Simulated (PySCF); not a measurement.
**NMR shielding calculation of C$_{5}$H$_{10}$AsN**

System: C$_{5}$H$_{10}$AsN.
Method: GIAO PBE/6-31G* NMR shielding, non-relativistic, gas phase (PySCF 2.14.0).

The geometry comes from this level: GFN2-xTB. Figures and captions count atoms from 1; the log counts them from 0 in places.

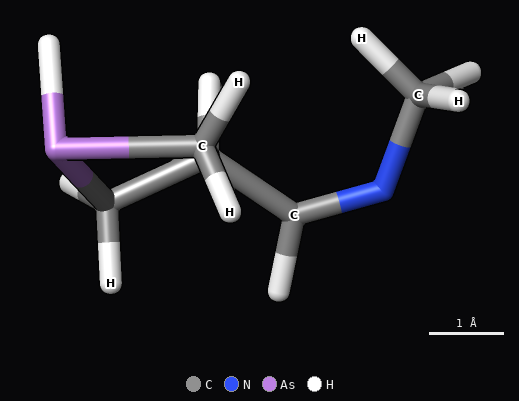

**Figure 1.** The structure (stick view, seen at a tilt). Bond lengths as drawn: As–C 1.99 Å, As–H 1.52 Å, C–C 1.50 to 1.54 Å, C–H 1.09 to 1.10 Å and C–N 1.26 to 1.43 Å.

**Input file**
```
{"job": {"xc": "PBE", "basis": "6-31G*", "kind": "nmr", "pop": false}, "charge": 0, "multiplicity": 1}
C      2.428962     0.702378     0.219332
N      2.004509    -0.648146     0.425783
C      0.815187    -1.028273     0.285578
C     -0.403693    -0.234340    -0.082807
C     -0.961784     0.620123     1.072684
As    -2.833558     0.351091     0.441558
C     -1.670185    -1.041773    -0.384654
H      1.713830     1.346279    -0.304791
H      2.641000     1.139581     1.196781
H      3.366372     0.670495    -0.337562
H      0.640014    -2.080835     0.499868
H     -0.175439     0.417383    -0.934067
H     -0.813487     0.117022     2.031186
H     -0.566921     1.633513     1.144908
H     -2.662349     1.304287    -0.725417
H     -1.705579    -1.955511     0.213628
H     -1.823877    -1.301243    -1.432233
```

The first line tells a small driver script what to run in PySCF; the rest is the geometry in Å.

Command:
```bash
OMP_NUM_THREADS=1 python <driver script> task.json out
```

**Output**
```
coarse grid: 63072 points
cycle   1  E = -2486.0554187060  dE = -7.944e-02  |g| = 6.273e-01  |ddm| = 3.961e+00
cycle   2  E = -2485.8516688760  dE =  2.037e-01  |g| = 1.056e+00  |ddm| = 1.959e+00
cycle   3  E = -2486.1436891446  dE = -2.920e-01  |g| = 1.835e-01  |ddm| = 1.372e+00
cycle   4  E = -2486.1525942663  dE = -8.905e-03  |g| = 6.365e-02  |ddm| = 2.336e-01
cycle   5  E = -2486.1532867271  dE = -6.925e-04  |g| = 3.291e-02  |ddm| = 8.982e-02
cycle   6  E = -2486.1535561993  dE = -2.695e-04  |g| = 9.775e-03  |ddm| = 4.267e-02
cycle   7  E = -2486.1535790585  dE = -2.286e-05  |g| = 1.321e-03  |ddm| = 1.036e-02
cycle   8  E = -2486.1535794957  dE = -4.371e-07  |g| = 5.167e-04  |ddm| = 2.039e-03
final grid: 133832 points
cycle   9  E = -2486.1535984724  dE = -1.242e-07  |g| = 8.804e-04  |ddm| = 4.583e-03
cycle  10  E = -2486.1535979401  dE =  5.323e-07  |g| = 1.654e-03  |ddm| = 2.668e-03
cycle  11  E = -2486.1535986632  dE = -7.231e-07  |g| = 1.615e-04  |ddm| = 1.798e-03
cycle  12  E = -2486.1535986685  dE = -5.242e-09  |g| = 3.858e-05  |ddm| = 1.705e-04
cycle  13  E = -2486.1535986688  dE = -3.183e-10  |g| = 1.219e-05  |ddm| = 4.436e-05
```

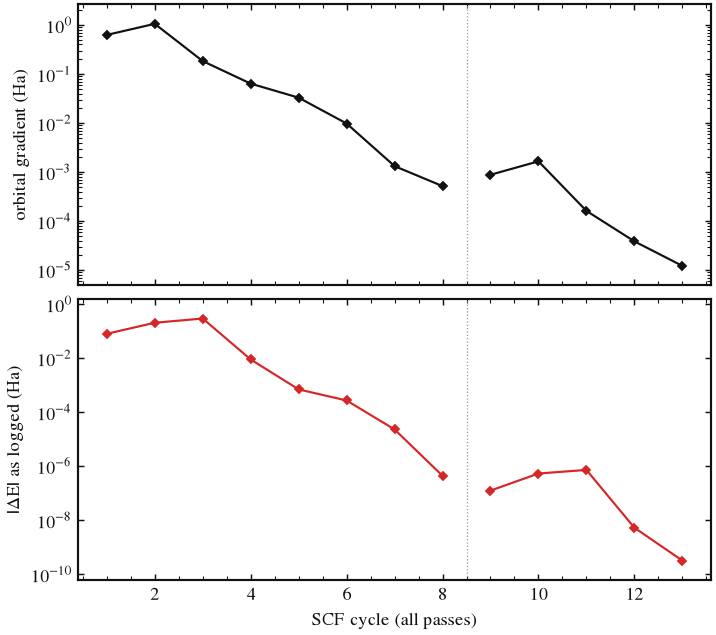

**Figure 2.** Convergence of the self-consistent field: orbital gradient and size of the energy change against the SCF cycle. The dotted line marks the change from a coarse to the final integration grid. The first 8 cycles use a coarse grid, the final grid takes over at cycle 9, and the field converges after 13 cycles in all.

```
converged SCF energy = -2486.1535986688

GIAO shielding tensors (ppm)
atom      isotropic    diamagn.    paramagn.     s11        s22        s33       span
  0 C      151.899     251.810     -99.911    133.531    143.219    178.949     45.417
  1 N      -56.930     318.043    -374.973   -363.110    -77.425    269.746    632.856
  2 C       35.052     252.618    -217.566    -50.572     51.211    104.519    155.091
  3 C      149.347     246.700     -97.353    117.314    159.049    171.679     54.365
  4 C      168.441     248.091     -79.650    151.382    168.606    185.336     33.954
  5 As    1605.523    2877.507   -1271.984   1384.444   1693.927   1738.198    353.755
  6 C      169.478     249.383     -79.904    153.593    171.624    183.218     29.624
  7 H       28.854      32.797      -3.943     24.667     30.838     31.056      6.389
  8 H       28.940      30.378      -1.438     26.758     27.829     32.233      5.475
  9 H       28.688      29.790      -1.103     25.568     27.604     32.892      7.324
 10 H       24.472      29.959      -5.487     22.145     22.535     28.736      6.591
 11 H       27.764      32.855      -5.091     24.531     26.621     32.140      7.609
 12 H       30.412      30.796      -0.384     27.292     29.734     34.210      6.918
 13 H       30.324      30.852      -0.528     26.455     27.896     36.622     10.166
 14 H       27.506      30.053      -2.547     23.054     23.860     35.605     12.551
 15 H       30.092      30.681      -0.589     27.236     28.254     34.787      7.551
 16 H       30.381      29.856       0.525     26.266     27.304     37.573     11.306
```

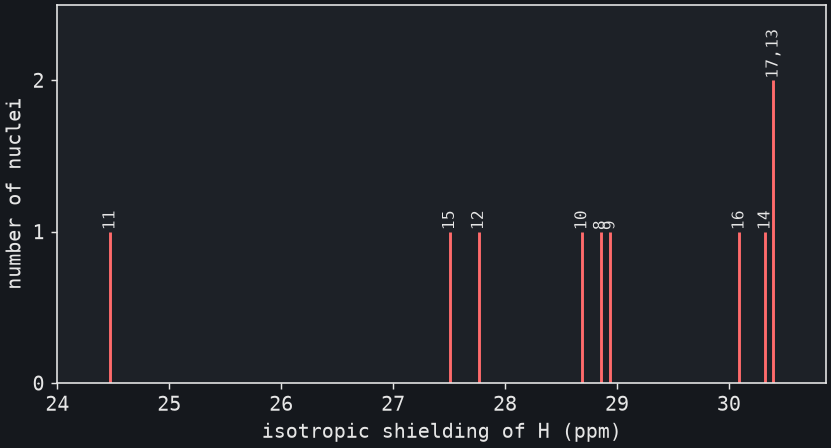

**Figure 3.** Isotropic shieldings of the hydrogen nuclei in this fixed geometry, labelled by atom number; shielding grows to the right, so chemical shift grows to the left. The least shielded is H11 (24.5 ppm), the most shielded H13 (30.4 ppm).

**Key numbers**

- outcome: converged
- total energy: −2486.153599 hartree
- HOMO: −4.91 eV
- LUMO: −1.11 eV
- dipole moment: 1.09 D
- isotropic shielding, C: 35.1 to 169.5 ppm
- isotropic shielding, N: −56.9 ppm
- isotropic shielding, As: 1605.5 ppm
- isotropic shielding, H: 24.5 to 30.4 ppm
- hardware: 1 CPU thread, shared host
- wall time: 26 s
- peak memory: 0.68 GiB

**Notes**

Spin–orbit coupling is left out, which matters for the heavy atoms.

Hardware used: one thread of Intel Xeon Platinum 8488C. The machine was shared with other jobs.
